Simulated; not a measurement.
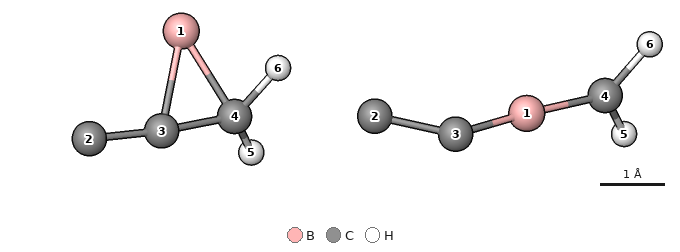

Two geometries of C$_{3}$H$_{2}$B (charge +1), drawn at one scale. One is the start of a relaxation, the other its converged end. The picture is a ball-and-stick view, seen at a tilt.

Level of theory: RKS PBE-D4/def2-SVP. (force threshold 0.03 eV/Å; at most 250 steps)

> Which one is relaxed?

The right one is the relaxed one. The energy falls by 3.226 eV in 17 accepted moves (21 points after the start). The largest force component goes from 4.7 to 0.0042 eV/Å. The line search rejected the trial steps at points 12, 15, 17, 20 of the run, counted from 0. The largest move after the best rigid fit is that of B1, 1.34 Å. Largest moves by element: B 1.34 Å, C 0.95 Å, H 0.75 Å. Some distances before and after: C3–C4 1.331 → 2.889 Å, B1–C3 1.694 → 1.408 Å, B1–C4 1.590 → 1.482 Å, C2–C3 1.257 → 1.310 Å. Bonds break: C3–C4 (1.33 → 2.89 Å). Among the angles between lasting bonds that change: C3–B1–C4 47.7° → 176.0°, B1–C4–H6 73.8° → 122.0°, B1–C3–C2 112.9° → 140.3°.

The run behind this (6 atoms in its input) took 21 s of wall time on 2 threads of Arm Neoverse V1. The command was `dft run in.yaml --threads 2 --pin off --events-out ev --progress --plain --max-ram 4352MiB`. The host was shared, and the program was a development build.
